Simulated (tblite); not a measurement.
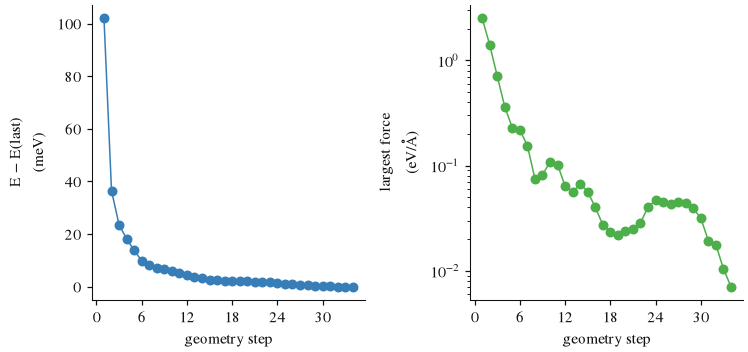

History of a geometry optimisation.

C3H7NO2 (SMILES CC(C)[N+](=O)[O-]); GFN2-xTB geometry optimisation, gas phase in tblite 0.8.0.

Question: How did it end, and what did it gain?

Answer: The optimisation met its thresholds at geometry 34, counting the start as the first. The energy fell by about 100 meV from the first step to the last. The largest force goes from about 2.5 eV/Å at the start to 7 × 10⁻³ eV/Å at the end.
